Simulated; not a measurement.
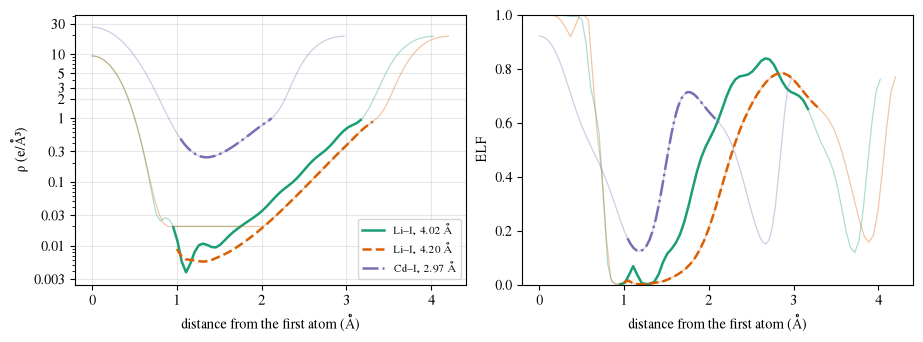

*LiCdI3. Valence charge density (pseudo) and ELF along straight lines between neighbouring atoms. Thin, pale parts lie inside the atomic spheres.*

Space group P6₃/mmc; a cell that goes back to a database of computed crystals (as listed there, or changed since), not necessarily the ambient phase; started from the KVCl3-194 prototype, which need not be the ambient phase.

The calculation used an electronic-structure code, DFT, r2SCAN+rVV10, plane waves, PAW.

Core electrons are frozen (PAW), and the valence fields are smoothed inside the atomic spheres.

The calculation's input:

```
crystal:
  lattice:
    - [7.9348217037, 0.0, 0.0]
    - [-3.9674108519, 6.8717571699, 0.0]
    - [0.0, 0.0, 7.076264074]
  atoms:
    - { symbol: Li, position: [0.6666666667, 0.3333333333, 0.25] }
    - { symbol: Li, position: [0.3333333333, 0.6666666667, 0.75] }
    - { symbol: Cd, position: [0.0, 0.0, 0.5] }
    - { symbol: Cd, position: [0.0, 0.0, 0.0] }
    - { symbol: I, position: [0.3433705489, 0.1716852744, 0.75] }
    - { symbol: I, position: [0.6566294511, 0.8283147256, 0.25] }
    - { symbol: I, position: [0.8283147256, 0.1716852744, 0.75] }
    - { symbol: I, position: [0.1716852744, 0.8283147256, 0.25] }
    - { symbol: I, position: [0.8283147256, 0.6566294511, 0.75] }
    - { symbol: I, position: [0.1716852744, 0.3433705489, 0.25] }
kpoints:
  mp_grid: { grid: [6, 6, 6] }
hamiltonian:
  xc: r2scan
  dispersion: rvv10
scf:
  occupations: { method: fermi_dirac, width: 0.03 }
relax:
  f_tol: 0.01
  cell: {}
  max_steps: 120
output:
  write_density: true
  write_potential: true
  elf: true
  volumetric_format: npy
```

Run with:

```sh
dft run input.yaml --threads 4 --pin off --max-ram 4608MiB --backend cpu --events-out ev --progress --plain --runs-dir out
```

Below, planes, directions and counts refer to the conventional cell (a = 8.05 Å, b = 8.05 Å, c = 7.09 Å, α = 90.00°, β = 90.00°, γ = 120.00°).

The fields are those of the run's last geometry, not of the input's.

> What can be read from the curves?

Li–I (4.02 Å): ρ is about 0.04 e/Å³ halfway, with its minimum of 0.004 e/Å³ about 1.1 Å from Li; the ELF peaks at about 0.85 in the valence shell of I, 1.4 Å from its nucleus, and is about 0.55 at the midpoint.
Li–I (4.20 Å): ρ is about 0.02 e/Å³ halfway, with its minimum of 0.006 e/Å³ about 1.3 Å from Li; the ELF peaks at about 0.80 in the valence shell of I, 1.4 Å from its nucleus, and drops to about 0 between the two atoms; no localised pair shows between them.
Cd–I (2.97 Å): ρ is about 0.27 e/Å³ halfway; the ELF is about 0.45 at the midpoint and 0.10 at its lowest between the atoms.

The r2SCAN+rVV10 relaxation behind this (10 atoms in its input) took 3.9 min (wall time) on 4 threads of Arm Neoverse V1, with a peak memory of 2.9 GiB. The host was shared, and the program was a development build.
